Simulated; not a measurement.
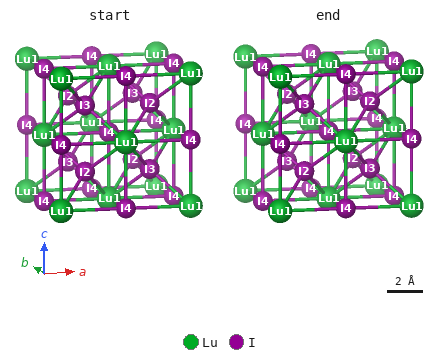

The structure of crystalline LuI₃ (built on the GdF3-225 type type) before (left) and after (right) a relaxation, at one scale.

A ball-and-stick model of the conventional cell (4 times the calculation's cell), seen slightly off an axis. Lengths and directions refer to the drawn axes.

Level of theory: DFT, r2SCAN+rVV10, plane waves, PAW. (plane-wave cutoff 500 eV; k-point mesh 6 × 6 × 6; occupations fermi dirac; smearing width 0.03 eV; no spin polarisation; cell and atoms relaxed; force threshold 0.01 eV/Å; at most 120 steps)

**Describe what moved and what it gained.**

The atoms keep their places relative to the cell (all moves are under 0.005 Å). The drawn cell changes as follows: a = b = c 7.815 → 7.927 Å (+1.4 %); the volume changes by +4.3 %. Some distances before and after: Lu1–I4 3.908 → 3.963 Å, Lu1–I2 3.384 → 3.432 Å. The space group stays Fm-3m (No. 225). The energy falls by 8.1 meV per atom in 2 accepted moves (3 points after the start). All forces vanish by symmetry, so only the cell relaxes. Pressure: 2.11 GPa at the start and −0.04 GPa at the end. The SCF was repeated once at an unchanged geometry on a basis and grid sized afresh for the cell, which shifted the energy by 0.3 meV per atom at most. The run took 44 s on 2 threads of Arm Neoverse V1, on a shared host, peak memory 0.99 GiB.
